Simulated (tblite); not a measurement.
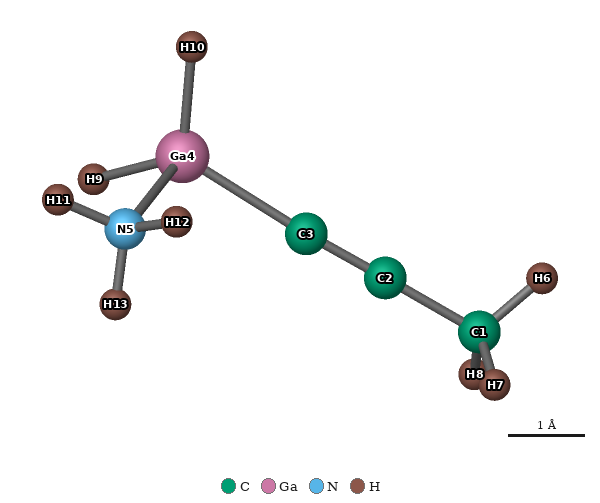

The input geometry (ball-and-stick view, seen at a tilt; atoms are numbered from 1 in the order of the input). Sticks mark near contacts. Bond lengths as drawn: C–C 1.21 to 1.45 Å, C–Ga 1.94 Å, C–H 1.09 Å, Ga–H 1.54 Å, Ga–N 2.15 Å and H–N 1.02 Å.

## Molecular dynamics, with input and output: C₃H₈GaN

- system: C₃H₈GaN, SMILES CC#[C][GaH2-][NH3+]
- method: GFN2-xTB Langevin dynamics, gas phase (tblite 0.8.0)

The program's output
```
t/fs     T/K      E/eV
    0.0   333.4   -395.57592
   25.0   206.1   -395.26724
   50.0   270.2   -395.21957
   75.0   353.1   -395.21659
  100.0   183.9   -395.07662
  125.0   313.5   -395.07066
  150.0   399.6   -394.71113
  175.0   485.0   -394.92787
  200.0   331.1   -394.50780
  225.0   560.1   -394.62908
  250.0   534.9   -394.74282
  275.0   503.8   -394.57228
  300.0   768.9   -394.77855
  325.0   699.8   -394.94539
  350.0   449.7   -394.69047
  375.0   591.4   -394.81969
  400.0   729.3   -394.77534
  425.0   651.6   -394.80229
  450.0   857.7   -394.86316
  475.0   744.6   -394.90020
  500.0   641.3   -394.71903
  525.0   270.9   -394.40564
  550.0   763.6   -394.92697
  575.0   503.7   -394.62483
  600.0   651.1   -394.93131
  625.0   474.6   -394.66319
  650.0   502.2   -394.67058
  675.0   477.9   -394.82203
  700.0   404.3   -394.67993
  725.0   384.0   -394.51234
  750.0   623.4   -395.02586
  775.0   446.8   -394.76397
  800.0   507.2   -394.90507
  825.0   394.6   -394.56010
  850.0   374.4   -394.53323
  875.0   555.9   -394.86536
  900.0   440.0   -395.00382
  925.0   461.6   -395.28971
  950.0   318.4   -395.21784
  975.0   490.9   -395.15511
 1000.0   492.9   -394.82273
```

Trajectory as extended XYZ (Å, eV, eV/Å), 16 of the 41 frames kept, from step=0 to step=40
```
13
Properties=species:S:1:pos:R:3:forces:R:3 step=0 time_fs=0.0 energy=-395.57592 temperature=333.4
C     2.9969   -0.4352   -0.1141   -0.0005  -0.0020  -0.0012
C     1.6380   -0.0222    0.1804    0.0082  -0.0028  -0.0003
C     0.4933    0.3055    0.4102   -0.0005  -0.0029   0.0003
Ga   -1.2783    0.9381    0.8875   -0.0055   0.0061   0.0007
N    -2.4451   -0.3278   -0.4034    0.0038   0.0003   0.0011
H     3.5073   -0.7192    0.8066   -0.0010   0.0051  -0.0048
H     2.9941   -1.2893   -0.7924   -0.0013   0.0015   0.0005
H     3.5431    0.3842   -0.5820   -0.0020  -0.0030   0.0057
H    -1.7173    2.3141    0.3415   -0.0008  -0.0016   0.0007
H    -1.8567    0.4958    2.2491    0.0021  -0.0003  -0.0006
H    -3.4481   -0.1674   -0.3237   -0.0014   0.0016  -0.0009
H    -2.2597   -1.3057   -0.1829    0.0005  -0.0042   0.0028
H    -2.1721   -0.1704   -1.3729   -0.0016   0.0022  -0.0041
13
Properties=species:S:1:pos:R:3:forces:R:3 step=3 time_fs=75.0 energy=-395.21659 temperature=353.1
C     2.8460   -0.6865   -0.1909    1.8210   0.6663  -0.5907
C     1.6119   -0.0342    0.0963   -0.7823   0.2152   0.5847
C     0.4960    0.3389    0.4039    0.3797   0.0912   0.0617
Ga   -1.2575    0.9954    0.9112    0.3128   0.0308  -0.4091
N    -2.3442   -0.3442   -0.3736    0.5083  -2.0807   0.8791
H     2.9297   -1.6255    0.3024   -0.0134  -0.6645   0.7925
H     2.9107   -0.9277   -1.2368   -0.1299  -0.0001  -0.7922
H     3.7910   -0.0939    0.0073   -1.1630  -0.2987   0.1563
H    -1.6713    2.3760    0.3074   -0.0247  -0.1251   0.1174
H    -1.9952    0.4845    2.1559    0.0029   0.0468   0.2070
H    -3.1362    0.2317   -0.2988   -1.3886   1.0361  -0.5865
H    -2.6668   -1.2170    0.1056    0.5541   0.6050  -0.1333
H    -2.1141   -0.6648   -1.3078   -0.0771   0.4775  -0.2869
13
Properties=species:S:1:pos:R:3:forces:R:3 step=5 time_fs=125.0 energy=-395.07066 temperature=313.5
C     2.9531   -0.6603   -0.1365   -0.7782  -1.6945  -0.4583
C     1.5523   -0.3005    0.1571    0.6561   0.0003  -0.1863
C     0.4508    0.1807    0.3376   -0.0882  -0.0687   0.1612
Ga   -1.2555    1.0304    0.9069    0.9694  -0.5835   0.2991
N    -2.4235   -0.2316   -0.4008   -0.3361  -0.7311   0.8671
H     3.2508   -1.7264    0.0866   -0.8019   0.7623  -0.0607
H     3.1731   -0.5307   -1.2005   -0.0833   0.2580   0.1532
H     3.5873   -0.0787    0.4683    0.7660   0.9726   0.5534
H    -1.5860    2.3312    0.1947   -0.2076   0.3139  -0.0922
H    -1.4743    0.9004    2.4797   -0.2035  -0.0028  -0.5062
H    -3.2964    0.1876   -0.6105   -0.8227   1.5071  -0.8581
H    -2.8332   -1.1084   -0.1346    0.2536  -1.1908   1.1187
H    -1.9235   -0.5246   -1.2134    0.6765   0.4571  -0.9909
13
Properties=species:S:1:pos:R:3:forces:R:3 step=8 time_fs=200.0 energy=-394.50780 temperature=331.1
C     2.8257   -0.7235   -0.1504    1.4352  -0.6345   0.6648
C     1.5649   -0.1504    0.0731   -1.7255   1.1449   0.8528
C     0.4226    0.1173    0.3980    0.2053   0.5729   0.1785
Ga   -1.2481    1.0464    0.8919   -0.5260   0.3195   1.1867
N    -2.2734   -0.3176   -0.3249   -0.6867  -0.3516  -0.7725
H     2.5959   -1.7384   -0.3238    0.1071  -1.5957  -0.4431
H     3.3840   -0.3557   -0.9752    0.2690   0.6008  -0.8074
H     3.4958   -0.7190    0.7245   -0.3431   0.3403  -0.0231
H    -1.9062    2.3030    0.2747    0.2985   0.2474  -0.5515
H    -2.0849    1.2373    2.4984    0.9095  -0.6615  -0.9432
H    -3.2471   -0.1890   -0.0799   -0.4018  -0.5324   0.8412
H    -1.9520   -1.3262   -0.1627   -0.7164   1.6527  -0.8982
H    -2.4062    0.0587   -1.3036    1.1749  -1.1027   0.7150
13
Properties=species:S:1:pos:R:3:forces:R:3 step=11 time_fs=275.0 energy=-394.57228 temperature=503.8
C     2.7269   -0.7373   -0.4762    0.0019  -1.4727  -1.4813
C     1.5942   -0.1298    0.0768   -1.5811   0.7973   0.9269
C     0.6898    0.3555    0.7206   -1.5186   0.4092   0.0711
Ga   -1.2208    1.0337    0.9821    2.7452   0.7684  -3.5224
N    -2.5675   -0.3919   -0.5803    1.1478   0.6620   1.5829
H     2.3795   -1.5158   -1.1870    0.0709  -0.3411   0.5622
H     3.1581   -0.0619   -1.1872    1.2293   0.6076   0.3240
H     3.2669   -1.1862    0.3482    0.7994   0.1491  -0.4239
H    -1.3521    2.3670    0.1663   -0.2472  -0.1274   0.1898
H    -1.8804    0.5607    2.0780   -1.9432  -1.1221   2.9880
H    -3.4730   -0.7059   -0.2965   -0.5254  -0.0987  -0.2524
H    -1.9063   -1.1396   -0.5667    0.3601  -0.8563   0.2439
H    -2.4679   -0.0068   -1.4814   -0.5393   0.6248  -1.2089
13
Properties=species:S:1:pos:R:3:forces:R:3 step=13 time_fs=325.0 energy=-394.94539 temperature=699.8
C     2.7722   -0.7979   -0.3945   -1.2002   0.0568   0.2335
C     1.5301   -0.0460    0.0842    3.1341  -1.8176  -1.5465
C     0.5175    0.4874    0.4385   -0.3457   0.2978   0.2613
Ga   -1.2312    0.9946    0.9619   -0.4544  -0.2803   0.8454
N    -2.3710   -0.3179   -0.4303    1.2071   1.2465   0.3646
H     2.6051   -1.4251   -1.3020   -0.3842   0.6497   0.5411
H     3.6439   -0.1787   -0.6203   -0.4016   0.2388   0.2798
H     3.0272   -1.5071    0.3979    0.0903   0.1944   0.0313
H    -1.8086    2.1553    0.1815   -0.3023   0.5751   0.1513
H    -1.6409    0.5248    2.5232    0.0430   0.3401  -1.0341
H    -3.0643   -0.4457    0.2469   -1.5360  -0.4717   0.9645
H    -2.0042   -1.1596   -0.7544    0.8559  -2.0072  -0.2099
H    -2.7227    0.1074   -1.2495   -0.7060   0.9777  -0.8823
13
Properties=species:S:1:pos:R:3:forces:R:3 step=16 time_fs=400.0 energy=-394.77534 temperature=729.3
C     2.7679   -0.6306   -0.4927    2.2483  -1.6314  -1.0905
C     1.5214   -0.0996   -0.1735   -0.4232   0.4118   0.4411
C     0.4658    0.3942    0.1100   -1.9469   0.7878   0.8921
Ga   -1.1874    0.9117    1.1001   -0.2639   1.3469  -2.4427
N    -2.4924   -0.0362   -0.5090   -2.6300  -0.4615   0.0563
H     2.6926   -1.1646   -1.4880    0.4694   1.0145   0.5129
H     3.6027    0.1221   -0.4056   -0.8381  -0.7565  -0.4717
H     3.0129   -1.4793    0.1671   -0.0039   0.3621   0.2570
H    -2.1061    2.2976    0.8512    0.7647  -0.4073  -0.1293
H    -1.6156    0.4970    2.3990   -0.2233  -1.0200   1.7631
H    -3.5167   -0.3431   -0.4035    1.3349   0.7170   0.4901
H    -2.0975   -0.9363   -0.7431    0.7164   0.0084  -0.5325
H    -2.6080    0.5986   -1.3146    0.7956  -0.3717   0.2540
13
Properties=species:S:1:pos:R:3:forces:R:3 step=19 time_fs=475.0 energy=-394.90020 temperature=744.6
C     2.9134   -0.1401   -0.6548    1.8583   2.1624   1.1675
C     1.5950    0.0595   -0.1484    0.2965  -0.4237  -0.6865
C     0.5384    0.0856    0.4235   -1.3775   0.2896   0.4792
Ga   -1.2063    0.6180    1.1284   -0.0255  -0.8596  -0.5948
N    -2.6737    0.8450   -0.7704    0.5277  -0.0284   0.4673
H     3.1104   -0.2905   -1.6946   -0.5387  -0.5014  -0.5231
H     3.4585    0.8557   -0.4376   -0.4773  -1.1042  -0.2087
H     3.4090   -0.8633   -0.0137    0.1338  -0.3429  -0.2496
H    -1.2991    2.0057    1.7134   -0.1670   0.4833   0.1918
H    -2.1317   -0.5663    1.6688    0.1359   0.2968  -0.0206
H    -3.0686    1.7834   -0.5293   -0.2189  -1.5078  -0.1554
H    -3.1117   -0.0362   -0.4702   -0.5129   0.9680   0.6064
H    -2.6891    0.6942   -1.7676    0.3657   0.5680  -0.4737
13
Properties=species:S:1:pos:R:3:forces:R:3 step=21 time_fs=525.0 energy=-394.40564 temperature=270.9
C     3.1686    0.0229   -0.5685   -1.5673  -0.3930  -0.4628
C     1.7053    0.0540   -0.0833    0.9763   0.5289  -0.1661
C     0.5146    0.1348    0.2122    1.1817   0.0654  -0.2312
Ga   -1.2756    0.4634    1.0616    0.8174   1.1591  -0.0972
N    -2.7200    1.3121   -0.3770    1.6396  -0.5009  -2.5983
H     3.1333    0.1372   -1.6784   -0.1184  -0.6444   0.5619
H     3.8366    0.8470   -0.3112   -0.6043   0.0478   0.8074
H     3.6546   -0.9315   -0.2644   -0.4855   0.6393  -0.3381
H    -1.3208    1.9272    1.7830    0.0561  -0.8288  -0.0598
H    -1.9994   -0.8187    1.3259   -0.4210  -0.4137   0.2975
H    -2.5357    2.3451   -0.5348   -0.6417  -1.4195   0.1543
H    -3.5011    0.9217   -0.8903   -1.7601   0.7920   0.9021
H    -2.1825    0.8147   -1.1677    0.9272   0.9678   1.2303
13
Properties=species:S:1:pos:R:3:forces:R:3 step=24 time_fs=600.0 energy=-394.93131 temperature=651.1
C     2.9159   -0.2334   -0.5169    0.7962  -1.9537  -1.9067
C     1.5739   -0.0263   -0.1624   -2.8327   1.6921   1.5969
C     0.4377    0.3353    0.1470    1.5625  -0.5196  -0.6456
Ga   -1.2325    0.4814    1.0776   -0.6204   0.3303   0.6565
N    -2.5093    1.3922   -0.4406    4.0824  -0.7694  -1.0313
H     2.7705   -0.5824   -1.5926    0.9733   0.5539   0.7099
H     3.6197    0.6010   -0.4322   -0.4317  -0.2508   0.0158
H     3.2640   -1.1445    0.0062    0.2525   0.5688  -0.0119
H    -1.5764    1.7847    1.9056    0.3203  -0.3186   0.1590
H    -1.7529   -0.8830    1.6274   -0.0873   0.1684  -0.1186
H    -1.9613    2.2564   -0.5690   -0.8313   0.2592   0.5467
H    -3.4633    1.4575   -0.5536   -2.3494   0.4791  -0.3373
H    -2.0667    0.8987   -1.2465   -0.8342  -0.2397   0.3665
13
Properties=species:S:1:pos:R:3:forces:R:3 step=27 time_fs=675.0 energy=-394.82203 temperature=477.9
C     2.6345   -0.7331   -0.6642   -0.1874  -0.2134   0.6644
C     1.4360   -0.0878   -0.2554   -2.9175   1.3938   1.4752
C     0.4991    0.4677    0.3355    1.5928  -1.0847  -1.0553
Ga   -1.2520    0.6088    1.1894    0.3414  -0.8418  -1.1437
N    -2.0763    1.2390   -0.8447   -1.4721  -2.6198  -0.1377
H     2.4859   -1.6818   -1.1255   -0.1480  -0.5626  -0.3716
H     3.2736   -0.1126   -1.1910    0.9329   1.2441  -1.8307
H     3.1623   -0.8161    0.2463    0.7989  -0.8848   1.3595
H    -1.7111    1.8647    1.8234   -0.2955   0.6632   0.5450
H    -1.8545   -0.8221    1.4710   -0.0096   0.4170   0.0312
H    -1.7351    2.0984   -1.0850    2.1362   2.7794  -0.6520
H    -3.0645    1.5336   -0.8227   -0.0681  -1.1103  -0.0945
H    -1.8343    0.5888   -1.6500   -0.7041   0.8199   1.2103
13
Properties=species:S:1:pos:R:3:forces:R:3 step=29 time_fs=725.0 energy=-394.51234 temperature=384.0
C     2.6118   -0.6899   -0.7890    1.1902   1.6359  -0.9940
C     1.4492   -0.2435   -0.0168   -0.5054   0.5907   0.4686
C     0.4714    0.3304    0.4657    1.4655  -1.3128  -0.4199
Ga   -1.2925    0.6554    1.2115   -0.0724  -0.1357  -0.6783
N    -1.8850    1.1367   -1.0190   -0.5613   0.4407  -2.2989
H     2.2391   -1.4685   -1.5327    1.0508   0.6594   1.1731
H     2.9241    0.2573   -1.4163   -0.5998  -1.5445   0.6748
H     3.6304   -0.8667   -0.2174   -2.3719  -0.3978  -0.8074
H    -1.5236    2.1487    1.3348   -0.2759   0.4666   0.5191
H    -2.2188   -0.4385    1.8604    0.2318   0.2452  -0.1454
H    -1.7277    2.1294   -1.0985    0.7601   0.9695   1.0106
H    -2.8180    1.2151   -1.4632   -0.1575  -0.9983   0.5729
H    -1.2995    0.8635   -1.8410   -0.1542  -0.6189   0.9247
13
Properties=species:S:1:pos:R:3:forces:R:3 step=32 time_fs=800.0 energy=-394.90507 temperature=507.2
C     2.5930   -0.3238   -0.6377   -0.6645  -1.5548  -0.4507
C     1.3691   -0.3074    0.1030   -1.2882   1.3161   0.9860
C     0.3395   -0.0464    0.7148    2.6651  -1.1342  -0.7745
Ga   -1.3139    0.6700    1.0669   -2.0953   0.4812   1.4480
N    -1.6184    1.1198   -0.8722    0.9463   0.1416   0.6062
H     2.3342   -0.5536   -1.6535   -0.0595  -0.2905  -0.8075
H     3.1616    0.5444   -0.6661    0.6424   1.8343   0.3963
H     3.2081   -1.1043   -0.2673    0.7417  -0.8915   0.3388
H    -1.4993    2.0103    1.8030    0.1869  -0.0084   0.0181
H    -2.5438   -0.2732    1.3080    0.2114   0.0489  -0.0452
H    -0.7714    1.6119   -1.1935   -0.5805  -0.5708  -0.3267
H    -2.4535    1.6252   -1.0340   -0.8990   0.5212  -0.5877
H    -1.7038    0.1290   -1.0699    0.1931   0.1068  -0.8011
13
Properties=species:S:1:pos:R:3:forces:R:3 step=35 time_fs=875.0 energy=-394.86536 temperature=555.9
C     2.7431   -0.4433   -0.3542    2.8205  -1.6438  -1.6313
C     1.4538   -0.2302    0.1668    1.2334   0.5451  -0.4869
C     0.4586    0.1154    0.7301   -1.4777   0.2921   0.5492
Ga   -1.3345    0.6811    1.0659    0.0009   0.8988   0.0949
N    -1.8689    1.0078   -1.1877   -2.1522  -1.2690   0.5302
H     2.7015   -0.9579   -1.3647   -0.1875   0.6404   0.7294
H     3.5093    0.3773   -0.4748   -1.3862  -0.2243   0.2983
H     3.2813   -1.1946    0.2549   -0.2270   0.1781   0.1081
H    -1.3118    2.1869    1.6479   -0.2982  -0.4309  -0.3105
H    -2.1869   -0.3728    1.7144   -0.5979  -0.2779   0.1223
H    -1.0197    0.5890   -1.5506   -0.0045   0.6657  -0.3179
H    -1.9993    2.0121   -1.1275    0.6349  -0.0182  -0.5028
H    -2.7339    0.6013   -1.6794    1.6415   0.6438   0.8169
13
Properties=species:S:1:pos:R:3:forces:R:3 step=37 time_fs=925.0 energy=-395.28971 temperature=461.6
C     3.0133   -0.3131   -0.2727   -0.1776   1.0084   0.2494
C     1.5893   -0.0257    0.0197    0.6946  -0.6045   0.2029
C     0.4497    0.2565    0.3342    0.0548  -0.1797   0.1241
Ga   -1.3719    0.5601    1.0630    0.5054  -0.3932   0.2567
N    -2.0065    1.1491   -0.8761   -2.1176  -0.0559  -0.5578
H     3.1941   -0.8645   -1.1913   -0.3355  -0.3740   0.1324
H     3.4545    0.6725   -0.4542    0.1821   0.0759   0.0538
H     3.5803   -0.7460    0.5762   -0.6981   0.0009  -0.4462
H    -1.5632    1.8804    1.8719   -0.0776  -0.0763  -0.0869
H    -2.1562   -0.7414    1.6448    0.2423   0.5737  -0.4132
H    -1.9069    0.3429   -1.5179    0.1000   0.4573   0.3222
H    -1.5066    1.9410   -1.2658    0.3938   0.0279   0.0070
H    -3.0291    1.4389   -0.9339    1.2334  -0.4604   0.1555
13
Properties=species:S:1:pos:R:3:forces:R:3 step=40 time_fs=1000.0 energy=-394.82273 temperature=492.9
C     3.1481   -0.1461   -0.2198   -0.3744  -1.0692  -1.4325
C     1.7685   -0.0965    0.2326   -0.2518  -0.5550   0.3647
C     0.6057    0.1081    0.5093   -0.7771   0.0851   0.0369
Ga   -1.3401    0.4440    0.9428   -0.1371  -1.0472   0.2271
N    -2.4425    1.6351   -0.6762   -1.8849  -1.2697   0.1272
H     2.9843    0.0005   -1.3214    0.7991   0.0031   0.6338
H     3.5734    0.7193    0.2267    0.9709   0.5084   0.1306
H     3.7966   -1.0839   -0.0995   -1.2872   1.2474   0.2517
H    -1.7064    1.5586    1.9353    0.1036   0.3036   0.2334
H    -2.3440   -0.9322    1.2394    0.6734   0.8002  -0.4305
H    -3.4741    1.6225   -0.8314    0.5067  -0.4988   0.5482
H    -2.0997    1.3604   -1.5649    0.8084  -0.3585  -1.0898
H    -2.2977    2.5965   -0.5653    0.8504   1.8505   0.3991
```

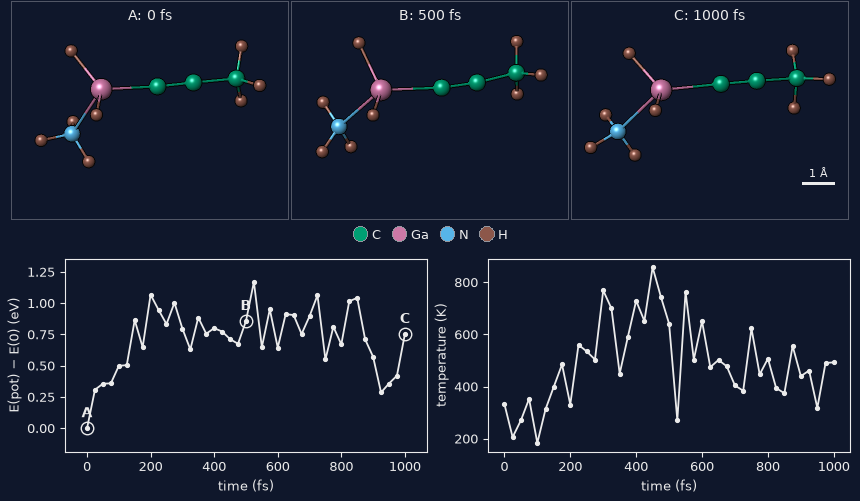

Frames of the molecular dynamics (ball-and-stick, seen at a tilt) above the curves, on which the letters mark them. The trajectory kept here has 41 frames over 1000 fs. The temperature starts at 333 K, ranges from 184 to 858 K and averages 485 K over the second half. The potential energy ends 0.753 eV above its first value. After an unweighted best fit of the last frame on the first, the root-mean-square displacement is 0.81 Å, and H8 has moved furthest (1.58 Å).

The run was set up as follows.

Input file
```
{"job": {"kind": "md", "xc": "GFN2-xTB", "basis": "xTB", "temperature": 400, "steps": 2000, "every": 50}, "charge": 0, "multiplicity": 1}
C      2.996873    -0.435241    -0.114080
C      1.638034    -0.022232     0.180366
C      0.493323     0.305518     0.410188
Ga    -1.278266     0.938069     0.887493
N     -2.445054    -0.327804    -0.403408
H      3.507323    -0.719217     0.806600
H      2.994134    -1.289318    -0.792444
H      3.543136     0.384213    -0.582028
H     -1.717345     2.314117     0.341512
H     -1.856673     0.495830     2.249054
H     -3.448090    -0.167388    -0.323699
H     -2.259705    -1.305704    -0.182943
H     -2.172076    -0.170358    -1.372932
```

The first line tells a small driver script what to run in tblite; the rest is the geometry in Å.

Command:
```bash
OMP_NUM_THREADS=1 python <driver script> task.json out
```

Summary

```tsv
quantity	value
outcome	finished
mean temperature over the second half	485 K
trajectory	41 frames kept, 1000 fs
hardware	1 CPU thread, shared host
wall time	31 s
peak memory	0.19 GiB
```
